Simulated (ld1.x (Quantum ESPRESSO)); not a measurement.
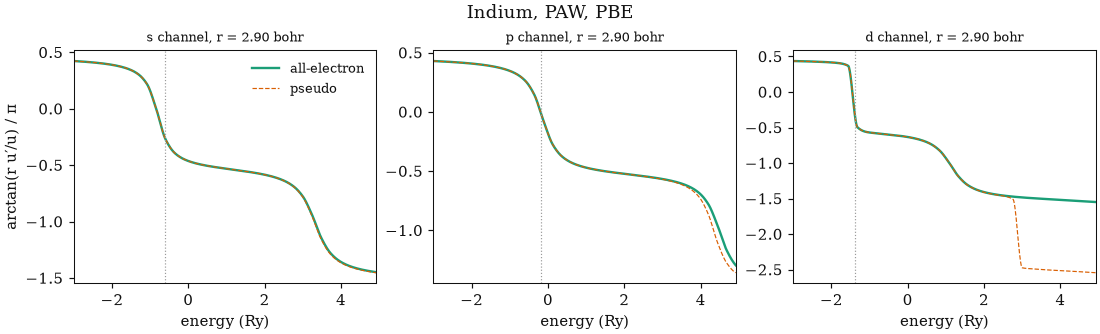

Figure 1. Unwrapped phase arctan(r u′/u) in units of π against energy, all-electron (solid) and pseudo (dashed); the pseudo phase is matched to the all-electron one at the reference energy. Here u = r R(r). A near-vertical step is a level narrower than the spacing of the points behind the curves. The dotted line marks the reference energy of the channel.

- Range over which the phases agree within 0.05 rad: s: over the whole range drawn; p: up to about 3.7 Ry; d: up to about 2.7 Ry.
- Ghost states: Going away from the reference energies, the phases part by more than π/2 in: d at about 2.9 Ry (above its reference energy, pseudo phase lower). Such a step is either a state that only one of the two atoms has or an ordinary level shifted in energy. The separate test gives: ghost states below the valence levels: s at -509.2 eV, p at -96.4 eV. The bound ghosts lie below the range of the plot.

Run report: In, pseudopotential generation (part 1 of 2)

Indium (In, Z = 49), core [Kr], reference valence 4d10 5s2 5p1, valence charge 13. Computed at this level: PAW potential, PBE, scalar-relativistic, made with ld1.x (Quantum ESPRESSO) 7.5.

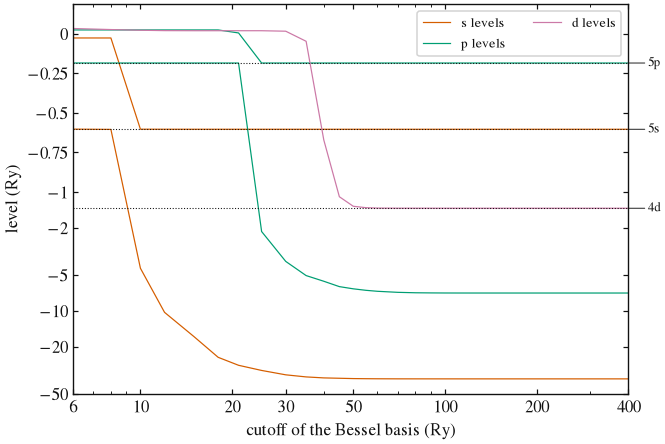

Figure 2. The pseudo-atom Hamiltonian at the reference potential is diagonalised in spherical Bessel functions (20 bohr box) up to the cutoff. Curves: the lowest levels of each channel that holds a bound state. Dotted lines: the all-electron valence levels.

- Ghost states: below the valence levels: s at -509.2 eV, p at -96.4 eV. A ghost is a state of the pseudo-atom that lies below a valence level of its channel, or is bound in a channel without one, and matches no all-electron valence level; bound levels above the valence ones can be real empty states. In Ry: s -37.42, p -7.08.
- Onset of the ghost: the lowest s curve lies clearly below the lowest valence level of its channel from about 10 Ry on and ends at -37.42 Ry.
- All-electron valence levels: 5s: -0.60 Ry; 5p: -0.19 Ry; 4d: -1.37 Ry.

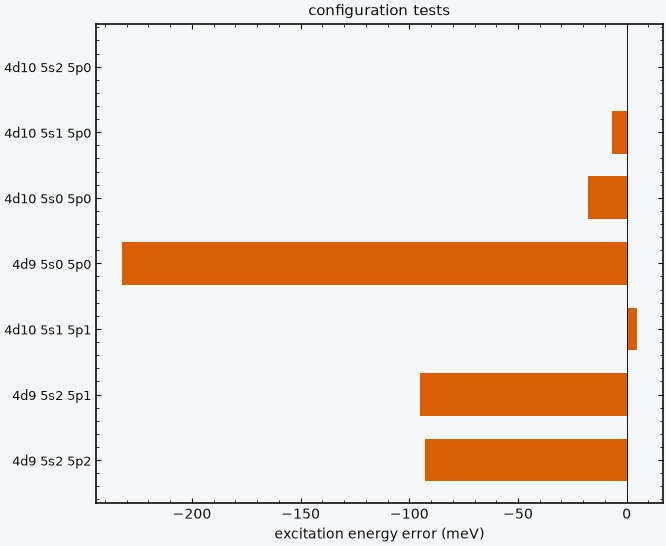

Figure 3. Errors, all-electron minus pseudo, of the energies of valence configurations relative to the unpolarised reference 4d10 5s2 5p1.

- Worst configuration: 4d9 5s0 5p0 (charge +4): the error is -232 meV on an all-electron energy of +109.31 eV relative to the reference, or 0.21 %.
- Configurations within 10 meV and within 50 meV: 3 and 4 of 7. The potential isn't sound: its ghost test gives ghost states below the valence levels: s at -509.2 eV, p at -96.4 eV.

These pictures come from the run below.

## Input
```
 &input
   title='In', zed=49., rel=1, dft='PBE', iswitch=3,
   config='[Kr] 4d10 5s2 5p1',
   nld=3, rlderiv=2.90, eminld=-3.0, emaxld=5.0, deld=0.02
 /
 &inputp
   pseudotype=3, lpaw=.true., tm=.true., lloc=-1, rcloc=1.20,
   nlcc=.true., new_core_ps=.true., rcore=1.00,
   which_augfun='PSQ', rmatch_augfun_nc=.true.,
   file_pseudopw='In.UPF', file_wfcaegen='ae.wfc', file_wfcncgen='nc.wfc', file_beta='beta', file_chi='chi', file_wfcusgen='us.wfc'
 /
6
5S  1  0   2.00   0.00  1.70  2.30  0.0
5S  1  0   0.00   1.10  1.70  2.30  0.0
5P  2  1   1.00   0.00  2.45  2.65  0.0
5P  2  1   0.00   0.10  2.45  2.65  0.0
4D  3  2  10.00   0.00  1.10  1.25  0.0
4D  3  2   0.00  -0.45  1.10  1.25  0.0
 &test
   configts(1)='4d10 5s2 5p1'
 /
```

## Input of the test run
```
 &input
   title='In', zed=49., rel=1, dft='PBE', iswitch=2,
   config='[Kr] 4d10 5s2 5p1'
 /
 &test
   file_pseudo='In.UPF', nconf=8,
   configts(1)='4d10 5s2 5p1',
   configts(2)='4d10 5s2 5p0',
   configts(3)='4d10 5s1 5p0',
   configts(4)='4d10 5s0 5p0',
   configts(5)='4d9 5s0 5p0',
   configts(6)='4d10 5s1 5p1',
   configts(7)='4d9 5s2 5p1',
   configts(8)='4d9 5s2 5p2'
 /
```

Run as:
```bash
ld1.x < In.in > In.out
```

## The program's output
```
     Program LD1 v.7.5
     --------------------------- All-electron run ----------------------------

     In
     scalar relativistic calculation

     atomic number is 49.00
     dft =PBE   lsd =0 sic =0 latt =0  beta=0.20 tr2=1.0E-14
     Exchange-correlation= PBE
                           (   1   4   3   4   0   0   0)
     mesh =1241 r(mesh) = 100.30140 a.u. xmin = -7.00 dx = 0.01250
     1 Ry =  13.60569312 eV, c = 137.03599908

     n l     nl                  e(Ry)          e(Ha)          e(eV)
     1 0     1S 1( 2.00)     -2039.9100     -1019.9550    -27754.3892
     2 0     2S 1( 2.00)      -305.4337      -152.7169     -4155.6374
     2 1     2P 1( 6.00)      -274.1375      -137.0687     -3729.8300
     3 0     3S 1( 2.00)       -57.9587       -28.9793      -788.5681
     3 1     3P 1( 6.00)       -47.7106       -23.8553      -649.1352
     4 0     4S 1( 2.00)        -8.7948        -4.3974      -119.6592
     4 1     4P 1( 6.00)        -5.7424        -2.8712       -78.1300
     3 2     3D 1(10.00)       -31.8038       -15.9019      -432.7123
     4 2     4D 1(10.00)        -1.3688        -0.6844       -18.6233
     5 0     5S 1( 2.00)        -0.6035        -0.3017        -8.2110
     5 1     5P 1( 1.00)        -0.1851        -0.0926        -2.5185

     final scf error:  6.6E-15 reached in  26 iterations

     Etot =  -11763.278081 Ry,   -5881.639040 Ha, -160047.551690 eV

     Ekin =   12261.098761 Ry,    6130.549381 Ha,  166820.747093 eV
     Encl =  -28443.021702 Ry,  -14221.510851 Ha, -386987.024767 eV
     Eh   =    4737.642377 Ry,    2368.821188 Ha,   64458.908302 eV
     Exc  =    -318.997517 Ry,    -159.498758 Ha,   -4340.182318 eV

     normalization and overlap integrals

     s(1S/1S) =  1.000000  <r> =   0.0297  <r2> =    0.0012  r(max) =   0.0192
     s(2S/2S) =  1.000000  <r> =   0.1285  <r2> =    0.0195  r(max) =   0.1090
     s(2P/2P) =  1.000000  <r> =   0.1122  <r2> =    0.0154  r(max) =   0.0870
     s(3S/3S) =  1.000000  <r> =   0.3486  <r2> =    0.1390  r(max) =   0.3153
     s(3P/3P) =  1.000000  <r> =   0.3471  <r2> =    0.1399  r(max) =   0.3075
     s(4S/4S) =  1.000000  <r> =   0.8480  <r2> =    0.8143  r(max) =   0.7658
     s(4P/4P) =  1.000000  <r> =   0.9218  <r2> =    0.9725  r(max) =   0.8152
     s(3D/3D) =  1.000000  <r> =   0.3243  <r2> =    0.1250  r(max) =   0.2581
     s(4D/4D) =  1.000000  <r> =   1.1828  <r2> =    1.6828  r(max) =   0.9354
     s(5S/5S) =  1.000000  <r> =   2.6097  <r2> =    7.8334  r(max) =   2.1612
     s(5P/5P) =  1.000000  <r> =   3.7447  <r2> =   16.6771  r(max) =   2.8453

     ------------------------ End of All-electron run ------------------------

     --------------------- Generating PAW atomic setup --------------------

      Generating local potential from pseudized AE potential:
      Matching radius rcloc =   1.2000

      Local pseudo, rcloc= 1.201 Estimated cut-off energy=    17.45 Ry

      Computing core charge for nlcc:

       r > 1.01 : true rho core
      Core charge pseudized with two Bessel functions
      Integrated core pseudo-charge :  12.33
      Wfc-us  5S rcutus= 2.301  Estimated cut-off energy=     8.59 Ry
      Wfc-us  5S rcutus= 2.301  Estimated cut-off energy=    12.14 Ry
      Wfc-us  5P rcutus= 2.673  Estimated cut-off energy=    10.36 Ry
      Wfc-us  5P rcutus= 2.673  Estimated cut-off energy=    10.80 Ry
      Wfc-us  4D rcutus= 1.263  Estimated cut-off energy=    72.17 Ry
      Wfc-us  4D rcutus= 1.263  Estimated cut-off energy=    75.34 Ry

     Required augmentation: PSQ   radius:    2.650000

     Q pseudized with Bessel functions
     Expected ecutrho=     335.6812 due to l1=  2   l2=  2

     Estimated PAW energy = -410.586337 Ryd

     The PAW screened D coefficients
     2.29422     2.35337     0.00000     0.00000     0.00000     0.00000
     2.35337     2.43730     0.00000     0.00000     0.00000     0.00000
     0.00000     0.00000     0.42562     0.43681     0.00000     0.00000
     0.00000     0.00000     0.43681     0.44868     0.00000     0.00000
     0.00000     0.00000     0.00000     0.00000    -0.10974    -0.06712
     0.00000     0.00000     0.00000     0.00000    -0.06712    -0.03784

     The PAW descreened D coefficients (US)
     1.49933     1.38399     0.00000     0.00000     0.00000     0.00000
     1.38399     1.26648     0.00000     0.00000     0.00000     0.00000
     0.00000     0.00000     0.39047     0.33968     0.00000     0.00000
     0.00000     0.00000     0.33968     0.29152     0.00000     0.00000
     0.00000     0.00000     0.00000     0.00000     1.19562     0.83694
     0.00000     0.00000     0.00000     0.00000     0.83694     0.58884

     ------------------- End of pseudopotential generation -------------------

     --------------------------- All-electron run ----------------------------

     In
     scalar relativistic calculation

     atomic number is 49.00
     dft = SLA  PW   PBX  PBC   lsd =0 sic =0 latt =0  beta=0.20 tr2=1.0E-14
     Exchange-correlation=  SLA  PW   PBX  PBC
                           (   1   4   3   4   0   0   0)
     mesh =1241 r(mesh) = 100.30140 a.u. xmin = -7.00 dx = 0.01250
     1 Ry =  13.60569312 eV, c = 137.03599908

     n l     nl                  e(Ry)          e(Ha)          e(eV)
     1 0     1S 1( 2.00)     -2039.9100     -1019.9550    -27754.3892
     2 0     2S 1( 2.00)      -305.4337      -152.7169     -4155.6374
     2 1     2P 1( 6.00)      -274.1375      -137.0687     -3729.8300
     3 0     3S 1( 2.00)       -57.9587       -28.9793      -788.5681
     3 1     3P 1( 6.00)       -47.7106       -23.8553      -649.1352
     4 0     4S 1( 2.00)        -8.7948        -4.3974      -119.6592
     4 1     4P 1( 6.00)        -5.7424        -2.8712       -78.1300
     3 2     3D 1(10.00)       -31.8038       -15.9019      -432.7123
     4 2     4D 1(10.00)        -1.3688        -0.6844       -18.6233
     5 0     5S 1( 2.00)        -0.6035        -0.3017        -8.2110
     5 1     5P 1( 1.00)        -0.1851        -0.0926        -2.5185

     final scf error:  6.6E-15 reached in  26 iterations

     Etot =  -11763.278081 Ry,   -5881.639040 Ha, -160047.551690 eV

     Ekin =   12261.098761 Ry,    6130.549381 Ha,  166820.747093 eV
     Encl =  -28443.021702 Ry,  -14221.510851 Ha, -386987.024767 eV
     Eh   =    4737.642377 Ry,    2368.821188 Ha,   64458.908302 eV
     Exc  =    -318.997517 Ry,    -159.498758 Ha,   -4340.182318 eV

     normalization and overlap integrals

     s(1S/1S) =  1.000000  <r> =   0.0297  <r2> =    0.0012  r(max) =   0.0192
     s(2S/2S) =  1.000000  <r> =   0.1285  <r2> =    0.0195  r(max) =   0.1090
     s(2P/2P) =  1.000000  <r> =   0.1122  <r2> =    0.0154  r(max) =   0.0870
     s(3S/3S) =  1.000000  <r> =   0.3486  <r2> =    0.1390  r(max) =   0.3153
     s(3P/3P) =  1.000000  <r> =   0.3471  <r2> =    0.1399  r(max) =   0.3075
     s(4S/4S) =  1.000000  <r> =   0.8480  <r2> =    0.8143  r(max) =   0.7658
     s(4P/4P) =  1.000000  <r> =   0.9218  <r2> =    0.9725  r(max) =   0.8152
     s(3D/3D) =  1.000000  <r> =   0.3243  <r2> =    0.1250  r(max) =   0.2581
     s(4D/4D) =  1.000000  <r> =   1.1828  <r2> =    1.6828  r(max) =   0.9354
     s(5S/5S) =  1.000000  <r> =   2.6097  <r2> =    7.8334  r(max) =   2.1612
     s(5P/5P) =  1.000000  <r> =   3.7447  <r2> =   16.6771  r(max) =   2.8453

     ------------------------ End of All-electron run ------------------------

     Computing logarithmic derivative in   2.89924
     Computing logarithmic derivative in   2.89924
     Computing the partial wave expansion
     R is outside the sphere for l=    0 j= 0.00
     R is outside the sphere for l=    0 j= 0.00
     R is outside the sphere for l=    1 j= 0.00
     R is outside the sphere for l=    1 j= 0.00
     R is outside the sphere for l=    2 j= 0.00
     R is outside the sphere for l=    2 j= 0.00

     ---------------------- Testing the pseudopotential ----------------------

     In
     scalar relativistic calculation

     atomic number is 49.00   valence charge is 13.00
     dft = SLA  PW   PBX  PBC   lsd =0 sic =0 latt =0  beta=0.20 tr2=1.0E-14
     mesh =1241 r(mesh) = 100.30140 xmin = -7.00 dx = 0.01250

     n l     nl             e AE (Ry)        e PS (Ry)    De AE-PS (Ry)
     3 2     4D   1(10.00)       -1.36879       -1.36881        0.00002
     1 0     5S   1( 2.00)       -0.60349       -0.60350        0.00000
     2 1     5P   1( 1.00)       -0.18511       -0.18511        0.00000

     eps = 1.9E-15  iter =  4

     Etot =  -11763.278081 Ry,   -5881.639040 Ha, -160047.551690 eV
     Etotps =  -410.586471 Ry,    -205.293236 Ha,   -5586.313526 eV

     Ekin =     220.544197 Ry,     110.272099 Ha,    3000.656669 eV
     Encl =    -415.362301 Ry,    -207.681151 Ha,   -5651.292004 eV
     Ehrt =     103.229113 Ry,      51.614556 Ha,    1404.503630 eV
     Ecxc =    -318.997480 Ry,    -159.498740 Ha,   -4340.181821 eV
     (Ecc =     -25.405164 Ry,     -12.702582 Ha,    -345.654865 eV)

     ---------------------- End of pseudopotential test ----------------------
```

## Output of the test run (extracts)
```
     ---------------------- Testing the pseudopotential ----------------------

     In
     scalar relativistic calculation

     atomic number is 49.00   valence charge is 13.00
     dft =SLA  PW   PBX  PBC   lsd =0 sic =0 latt =0  beta=0.20 tr2=1.0E-14
     mesh =1241 r(mesh) = 100.30140 xmin = -7.00 dx = 0.01250

     n l     nl             e AE (Ry)        e PS (Ry)    De AE-PS (Ry)
     3 2     4D   1(10.00)       -1.36879       -1.36881        0.00002
     1 0     5S   1( 2.00)       -0.60349       -0.60350        0.00000
     2 1     5P   1( 1.00)       -0.18511       -0.18511        0.00000

     eps = 1.9E-15  iter =  4

     Etot =  -11763.278081 Ry,   -5881.639040 Ha, -160047.551690 eV
     Etotps =  -410.586471 Ry,    -205.293236 Ha,   -5586.313526 eV

     Ekin =     220.544197 Ry,     110.272099 Ha,    3000.656669 eV
     Encl =    -415.362301 Ry,    -207.681151 Ha,   -5651.292004 eV
     Ehrt =     103.229113 Ry,      51.614556 Ha,    1404.503630 eV
     Ecxc =    -318.997480 Ry,    -159.498740 Ha,   -4340.181821 eV
     (Ecc =     -25.405164 Ry,     -12.702582 Ha,    -345.654865 eV)

     ---------------------- End of pseudopotential test ----------------------

     ---------------------- Testing the pseudopotential ----------------------

     In
     scalar relativistic calculation

     atomic number is 49.00   valence charge is 13.00
     dft =SLA  PW   PBX  PBC   lsd =0 sic =0 latt =0  beta=0.20 tr2=1.0E-14
     mesh =1241 r(mesh) = 100.30140 xmin = -7.00 dx = 0.01250

     n l     nl             e AE (Ry)        e PS (Ry)    De AE-PS (Ry)
     3 2     4D   1(10.00)       -1.91631       -1.91565       -0.00066
     1 0     5S   1( 2.00)       -1.09694       -1.09722        0.00028
     2 1     5P   1( 0.00)       -0.61969       -0.61919       -0.00050

     eps = 5.1E-15  iter = 11

     Etot =  -11762.883901 Ry,   -5881.441951 Ha, -160042.188603 eV
     Etotps =  -410.192310 Ry,    -205.096155 Ha,   -5580.950690 eV
     dEtot_ae =       0.394180 Ry
     dEtot_ps =       0.394161 Ry,   Delta E=       0.000018 Ry

     Ekin =     221.617116 Ry,     110.808558 Ha,    3015.254474 eV
     Encl =    -409.573926 Ry,    -204.786963 Ha,   -5572.537154 eV
     Ehrt =      96.457788 Ry,      48.228894 Ha,    1312.375067 eV
     Ecxc =    -318.693288 Ry,    -159.346644 Ha,   -4336.043078 eV
     (Ecc =     -25.405164 Ry,     -12.702582 Ha,    -345.654865 eV)

     ---------------------- End of pseudopotential test ----------------------

     ---------------------- Testing the pseudopotential ----------------------

     In
     scalar relativistic calculation

     atomic number is 49.00   valence charge is 13.00
     dft =SLA  PW   PBX  PBC   lsd =0 sic =0 latt =0  beta=0.20 tr2=1.0E-14
     mesh =1241 r(mesh) = 100.30140 xmin = -7.00 dx = 0.01250

     n l     nl             e AE (Ry)        e PS (Ry)    De AE-PS (Ry)
     3 2     4D   1(10.00)       -2.68486       -2.68546        0.00060
     1 0     5S   1( 1.00)       -1.73982       -1.74016        0.00035
     2 1     5P   1( 0.00)       -1.19185       -1.19198        0.00013

     eps = 6.3E-15  iter = 10

     Etot =  -11761.470178 Ry,   -5880.735089 Ha, -160022.953921 eV
     Etotps =  -408.778067 Ry,    -204.389034 Ha,   -5561.708940 eV
     dEtot_ae =       1.807903 Ry
     dEtot_ps =       1.808404 Ry,   Delta E=      -0.000501 Ry

     Ekin =     218.942489 Ry,     109.471244 Ha,    2978.864315 eV
     Encl =    -397.228053 Ry,    -198.614027 Ha,   -5404.562995 eV
     Ehrt =      87.633254 Ry,      43.816627 Ha,    1192.311162 eV
     Ecxc =    -318.125757 Ry,    -159.062878 Ha,   -4328.321421 eV
     (Ecc =     -25.405164 Ry,     -12.702582 Ha,    -345.654865 eV)

     ---------------------- End of pseudopotential test ----------------------

     ---------------------- Testing the pseudopotential ----------------------

     In
     scalar relativistic calculation

     atomic number is 49.00   valence charge is 13.00
     dft =SLA  PW   PBX  PBC   lsd =0 sic =0 latt =0  beta=0.20 tr2=1.0E-14
     mesh =1241 r(mesh) = 100.30140 xmin = -7.00 dx = 0.01250

     n l     nl             e AE (Ry)        e PS (Ry)    De AE-PS (Ry)
     3 2     4D   1(10.00)       -3.51966       -3.52301        0.00335
     1 0     5S   1( 0.00)       -2.43012       -2.43077        0.00065
     2 1     5P   1( 0.00)       -1.81351       -1.81567        0.00217

     eps = 1.6E-15  iter = 10

     Etot =  -11759.388675 Ry,   -5879.694338 Ha, -159994.633626 eV
     Etotps =  -406.695771 Ry,    -203.347885 Ha,   -5533.377849 eV
     dEtot_ae =       3.889406 Ry
     dEtot_ps =       3.890701 Ry,   Delta E=      -0.001295 Ry

     Ekin =     215.073439 Ry,     107.536719 Ha,    2926.223204 eV
     Encl =    -383.010014 Ry,    -191.505007 Ha,   -5211.116714 eV
     Ehrt =      78.760829 Ry,      39.380415 Ha,    1071.595671 eV
     Ecxc =    -317.520024 Ry,    -158.760012 Ha,   -4320.080010 eV
     (Ecc =     -25.405164 Ry,     -12.702582 Ha,    -345.654865 eV)

     ---------------------- End of pseudopotential test ----------------------

     ---------------------- Testing the pseudopotential ----------------------

     In
     scalar relativistic calculation

     atomic number is 49.00   valence charge is 13.00
     dft =SLA  PW   PBX  PBC   lsd =0 sic =0 latt =0  beta=0.20 tr2=1.0E-14
     mesh =1241 r(mesh) = 100.30140 xmin = -7.00 dx = 0.01250

     n l     nl             e AE (Ry)        e PS (Ry)    De AE-PS (Ry)
     3 2     4D   1( 9.00)       -4.78572       -4.81459        0.02887  !
     1 0     5S   1( 0.00)       -3.32822       -3.33558        0.00735  !
     2 1     5P   1( 0.00)       -2.61880       -2.62383        0.00503  !

     eps = 4.9E-15  iter =  9

     Etot =  -11755.244168 Ry,   -5877.622084 Ha, -159938.244736 eV
     Etotps =  -402.535489 Ry,    -201.267744 Ha,   -5476.774333 eV
     dEtot_ae =       8.033913 Ry
     dEtot_ps =       8.050982 Ry,   Delta E=      -0.017069 Ry

     Ekin =     208.853718 Ry,     104.426859 Ha,    2841.599592 eV
     Encl =    -361.620507 Ry,    -180.810253 Ha,   -4920.097640 eV
     Ehrt =      66.219484 Ry,      33.109742 Ha,     900.961972 eV
     Ecxc =    -315.988184 Ry,    -157.994092 Ha,   -4299.238256 eV
     (Ecc =     -25.405164 Ry,     -12.702582 Ha,    -345.654865 eV)

     ---------------------- End of pseudopotential test ----------------------
```

(Continued in part 2.) Outcome of the run: generated, with a ghost state.

Run time: the calculation behind this took 2.6 s of wall time on one thread (processor not recorded).
